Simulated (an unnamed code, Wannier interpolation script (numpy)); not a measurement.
**Is honeycomb sheet of GaBi topological?**

Do the filled bands of honeycomb sheet of GaBi carry a topological index?

Method: PBE, plane waves, spinors with spin–orbit coupling, in the unnamed code.

### Step 1. Set-up

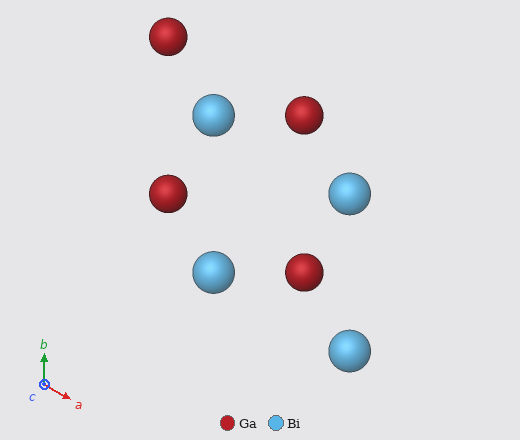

Start, viewed from above; gallium red, bismuth blue. 2×2×1 cells are drawn.

The cell holds 2 atoms: 1 Ga and 1 Bi. Its edges and angles: a = 4.560 Å, b = 4.560 Å, c = 13.600 Å, α = 90.0°, β = 90.0°, γ = 120.0°. own sheet built from covalent radii, 13 A of vacuum; start for a relaxation. Vacuum lies along c.

 

### Step 2. Coarse relaxation

The built sheet is only a guess, so atoms and in-plane cell are relaxed first, cheaply: no spin–orbit coupling and a coarse mesh. The height of the cell is held.

Contents of input.yaml:

```yaml
crystal:
  lattice:
    - [4.559605, 0.0, 0.0]
    - [-2.279803, 3.948734, 0.0]
    - [0.0, 0.0, 13.6]
  atoms:
    - { symbol: Ga, position: [0.33333333, 0.66666667, 0.52205882] }
    - { symbol: Bi, position: [0.66666667, 0.33333333, 0.47794118] }
kpoints:
  mp_grid: { grid: [4, 4, 1] }
scf:
  occupations: { method: fermi_dirac, width: 0.05 }
  max_iter: 100
hamiltonian:
  xc: pbe
relax:
  adjacent_minimum: "off"
  f_tol: 0.05
  max_steps: 40
  cell: { fix: [c, alpha, beta] }
```

On the command line:

```bash
> dft run input.yaml --threads 4 --pin off --max-ram 10240MiB --backend cpu --events-out ev --progress --plain --runs-dir out
```

Numbers of over 12 decimals in the logs are rounded to 6 here.

The program printed:

```text
Engine: dft, x86_64-unknown-linux-gnu
Pseudopotentials: kind: paw
Pseudopotential: Ga, paw, valence charge 13, recommended cutoff 420 eV (normal), Ga.paw
Pseudopotential: Bi, paw, valence charge 15, recommended cutoff 420 eV (normal), Bi.paw
Functional definition: PBE
  parameter kappa = 0.804
  parameter beta = 0.066725
  exchange = pbe_x(kappa = kappa, mu = beta*pi^2/3)
[...]
--- Relaxed structure (4 steps of the walk, 3 accepted, 1 SCFs on fresh bases) ---
  F+E_penalty+E_count = -16178.80233604 eV   max|allowed force component| = 2.268e-2 eV/Å   (the final SCF, on the basis selected at the relaxed cell)
  cell:  # Å, volume = 244.9940 Å³
    - [4.560820, 2.8875204121663003e-7, 0]
    - [-2.280410, 3.949786, 0]
    - [0, 0, 13.6]
  atoms:
    - { symbol: Ga, position: [0.333333, 0.666667, 0.528555] }
    - { symbol: Bi, position: [0.666667, 0.333333, 0.471445] }
[key lines of the parts left out:]
SCF converged after 6 iterations
Free energy (F): -16178.802336 eV
Fermi energy:    -1.435698 eV
P = ⅓ Tr σ = -0.0224 GPa (-0.224 kbar)
```

It took 2.3 s on 4 threads of AMD EPYC 9R14 (Zen 4), shared host; peak memory 0.54 GiB; 7.1 s of CPU time.

The steps of the relaxation:

```csv
step,energy less that of the first step (eV),largest force component (eV/Å),pressure (GPa),volume (Å³)
1,0.0000,0.3773,0.30,244.86
2,0.0150,0.5739,-0.33,244.17
3,-0.0334,0.0819,0.03,245.51
4,-0.0346,0.0226,-0.02,244.99
5*,-0.0346,0.0227,-0.02,244.99
```

Relaxation steps marked * repeat the geometry before them on a plane-wave basis chosen anew for their cell, so energy and pressure can jump there. Relaxation step 2 was tried and not accepted.

The run keeps the 6 symmetry operations that it works with, so distortions that break them were not tested.

```csv
cell as run,before,after,change
a (Å),4.560,4.561,+0.0 %
b (Å),4.560,4.561,+0.0 %
```

The atoms that moved most (Å, along periodic axes as changes of fractional coordinates times the final cell, across vacuum about the mean position):

```csv
atom,dx,dy,dz,length
Ga1,0.000,0.000,0.088,0.088
Bi2,0.000,0.000,-0.088,0.088
```

The relaxed structure:

```cif
data_structure
_symmetry_space_group_name_H-M 'P 1'
_symmetry_Int_Tables_number 1
_cell_length_a 4.5608
_cell_length_b 4.5608
_cell_length_c 13.6000
_cell_angle_alpha 90.000
_cell_angle_beta 90.000
_cell_angle_gamma 120.000
_cell_volume 244.99
loop_
_atom_site_label
_atom_site_type_symbol
_atom_site_fract_x
_atom_site_fract_y
_atom_site_fract_z
_atom_site_occupancy
Ga1 Ga 0.33333 0.66667 0.52856 1
Bi2 Bi 0.66667 0.33333 0.47144 1
```

### Step 3. Relaxation

A finer mesh and a tighter force limit carry the relaxation on; a new start also renews the basis for the changed cell.

Contents of input.yaml:

```yaml
crystal:
  lattice:
    - [4.5608198736, 2.888e-07, 0.0]
    - [-2.2804101869, 3.9497857283, 0.0]
    - [0.0, 0.0, 13.6]
  atoms:
    - { symbol: Ga, position: [0.3333333333, 0.6666666667, 0.5285550107] }
    - { symbol: Bi, position: [0.6666666667, 0.3333333333, 0.4714449893] }
kpoints:
  mp_grid: { grid: [6, 6, 1] }
scf:
  occupations: { method: fermi_dirac, width: 0.05 }
  max_iter: 100
hamiltonian:
  xc: pbe
relax:
  adjacent_minimum: "off"
  f_tol: 0.01
  max_steps: 60
  cell: { fix: [c, alpha, beta] }
```

The program printed:

```text
[...]
Crystal: 2 atoms, lattice volume = 244.994 Å³
Basis set: ecut = 420 eV, 4839 PW (Γ), exchange–correlation on 64×64×192 points (8 copies of the dense FFT grid, shifted against one another)
Bands: 18, of which v1, the nominal top of the filled ones, is band 14 counted from 1 (13 counted from 0)
Symmetry: 6 space group operations
[...]
k-points: 7 of 36 (time reversal used)
[...]
-0.000000      -0.013134       0.000000
        0.000000       0.000000       0.001235
  P = ⅓ Tr σ = -0.0083 GPa (-0.083 kbar)
--- Relaxed structure (4 steps of the walk, 3 accepted, 1 SCFs on fresh bases) ---
[...]
cell:  # Å, volume = 241.9937 Å³
    - [4.532807, 2.8702152461871194e-7, 0]
    - [-2.266404, 3.925526, 0]
    - [0, 0, 13.6]
  atoms:
    - { symbol: Ga, position: [0.333333, 0.666667, 0.528723] }
    - { symbol: Bi, position: [0.666667, 0.333333, 0.471277] }
[key lines of the parts left out:]
SCF converged after 6 iterations
Free energy (F): -16178.886156 eV
Fermi energy:    -1.370239 eV
```

The job ended after 3 s (4 threads; peak memory 0.56 GiB; 10 s of CPU time).

The steps of the relaxation:

```csv
step,energy less that of the first step (eV),largest force component (eV/Å),pressure (GPa),volume (Å³)
1,0.0000,0.0239,-0.13,244.99
2,-0.0019,0.0104,-0.03,242.70
3,-0.0019,0.0297,0.00,241.25
4,-0.0021,0.0023,-0.01,241.99
5*,-0.0019,0.0023,-0.01,241.99
```

Relaxation steps marked * repeat the geometry before them on a plane-wave basis chosen anew for their cell, so energy and pressure can jump there. Relaxation step 3 was tried and not accepted.

Forces are held to the 6 operations that the run works with; a distortion that breaks them can't arise in this run.

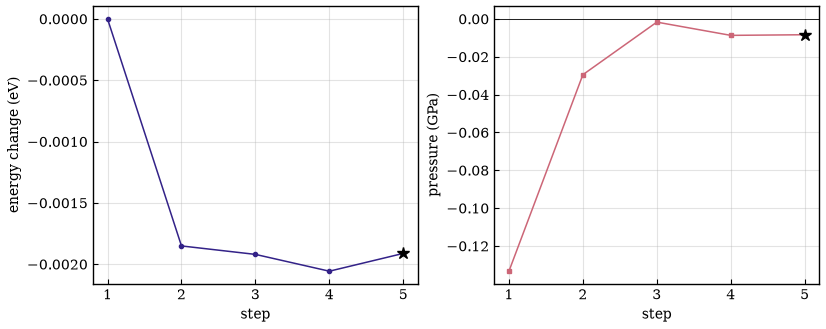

Energy and pressure along the relaxation. Stars mark steps on a basis chosen anew.

```csv
cell as run,before,after,change
a (Å),4.561,4.533,-0.6 %
b (Å),4.561,4.533,-0.6 %
```

Final coordinates:

```xyz
2
Lattice="4.5328 0.0000 0.0000 -2.2664 3.9255 0.0000 0.0000 0.0000 13.6000" Properties=species:S:1:pos:R:3
Ga    0.0000    2.6170    7.1906
Bi    2.2664    1.3085    6.4094
```

### Step 4. SCF on spinors, the unnamed code

Spin–orbit coupling can change the order of the bands, so the run uses two-component states.

Contents of input.yaml:

```yaml
crystal:
  lattice:
    - [4.532807363, 2.87e-07, 0.0]
    - [-2.26640393, 3.9255261833, 0.0]
    - [0.0, 0.0, 13.6]
  atoms:
    - { symbol: Ga, position: [0.3333333333, 0.6666666667, 0.5287231356] }
    - { symbol: Bi, position: [0.6666666667, 0.3333333333, 0.4712768644] }
kpoints:
  mp_grid: { grid: [6, 6, 1] }
  band_path:
    path:
      - [0.0, 0.0, 0.0]
      - [0.5, 0.0, 0.0]
      - [0.3333333333, 0.3333333333, 0.0]
      - [0.0, 0.0, 0.0]
    npoints: 15
scf:
  occupations: { method: fermi_dirac, width: 0.05 }
  n_extra_bands: 10
  max_iter: 120
hamiltonian:
  xc: pbe
magnetization:
  noncollinear: true
  spin_orbit: true
output:
  write_bands: true
  eigenvalues: true
checkpoint:
  write: ck
```

The program printed:

```text
[...]
non-collinear run that drives no moment, with spin-orbit: no starting moment large enough to seed its density (crystal.atoms[].spin), no starting occupations that ask for one, no magnetisation constraint and no magnetic field, so the semilocal B_xc is pinned to zero
Crystal: 2 atoms, lattice volume = 241.994 Å³
Basis set: ecut = 420 eV, 4707 PW (Γ)
[...]
k-point 0: bands = [... 24 lower, -2.4549, -2.4549, -1.1099, -1.1099, -0.9121, -0.9121, 1.2166, 1.2166, ... 6 higher]
  k-point 1: bands = [... 24 lower, -3.5027, -2.4281, -2.1374, -1.6674, -0.0569, 0.4429, 1.2882, 1.2890, ... 6 higher]
  k-point 2: bands = [... 24 lower, -3.3482, -2.8455, -2.2471, -2.1277, -0.2176, 0.1840, 0.9491, 0.9621, ... 6 higher]
  k-point 6: bands = [... 24 lower, -4.6337, -3.7198, -1.9056, -1.5660, -0.5254, -0.3368, 2.9129, 3.0635, ... 6 higher]
[key lines of the parts left out:]
SCF converged after 8 iterations
Magnetization: |M| = 0.0000 μB,  M = (+0.0000, +0.0000, +0.0000) μB
Free energy (F): -16220.854054 eV
Fermi energy:    -1.011029 eV
```

Run time: 9.6 s. Hardware: 4 threads; peak memory 1.1 GiB; 37 s of CPU time.

Read from the output:

```yaml
fermi_energy: -1.011 eV
gap_the_smaller_of_mesh_and_path: 0.198 eV
```

The run, held to time reversal, converged; its Fermi energy lies at -1.01 eV on this program's zero.

### Step 5. Topological invariants

The run restarts from the converged density, follows the filled states over planes of the zone, and reads parities where the symmetry of the state allows it.

input.yaml, the sections that differ from step 4:

```yaml
kpoints:
  mp_grid: { grid: [6, 6, 1] }
checkpoint:
  read: ck
output:
  topological_invariants: true
# crystal, scf, hamiltonian, magnetization: as in step 4
```

The program printed:

```text
[...]
Crystal: 2 atoms, lattice volume = 241.994 Å³
Basis set: ecut = 420 eV, 4707 PW (Γ)
Bands: 38, of which v1, the nominal top of the filled ones, is band 28 counted from 1 (27 counted from 0)
Symmetry: 6 space group operations + 6 with time reversal
[...]
k-points: 7 of 36 (time reversal used)
[...]
--- Topological invariants of the lowest 28 bands, as many as the electrons (of this functional, at the state reached) ---
  two sampled axes: the sheet's index is ν = 1
  bands 28 and 29 are separated throughout the plane, as estimated from the states at the SCF's k-points
  smallest direct gap kept (no minimum is searched for): 0.1868 eV, known to 4.6e-4 eV, at k = (0.0104, 0.9896, 0.0000) in reciprocal vectors
  plane       ν
  k3 = 0      1
[key lines of the parts left out:]
Converged-ψ floor refinement (derivative, response, wavefunction or occupation consumer): ⟨swp⟩=6.4  Hψ=1996  notcnv=0
SCF converged after 3 iterations
Magnetization: |M| = 0.0000 μB,  M = (+0.0000, +0.0000, +0.0000) μB
Free energy (F): -16220.854054 eV
Fermi energy:    -1.011057 eV
```

Run time: 10 s. Hardware: 4 threads; peak memory 1.3 GiB; 38 s of CPU time.

Planes of the zone:

```csv
normal,place,result
b3,centre,ν = 1
```

The Z₂ index is 1: the filled bands are those of a quantum spin Hall system, with protected edge states across the direct gap.

### Step 6. Outcome

```json
{
  "direct gap between filled and empty bands": "open",
  "Z₂ index of the sheet": "1"
}
```

What this shows: The Z₂ index is 1: the filled bands are those of a quantum spin Hall system, with protected edge states across the direct gap. Semilocal functionals can invert narrow gaps falsely.

[Logs and program files are shortened in this print: banners, set-up blocks, solver, clock and traceback lines can be left out without a mark of their own.]

[Logs are printed without paths, hosts, clocks, repeated set-up lines and the standing remarks that a program may print on its own settings, such as how far it seeks lower states.]

[Hosts, paths, dates, database ids (printed as entryN), source tags and the programs' standing remarks are cut or masked in the printed files.]

[Where a cell is said to come from a database of computed structures, the database is the Materials Project.]

[Lattice constants of own cells that a recipe calls measured were typed without a cited source.]
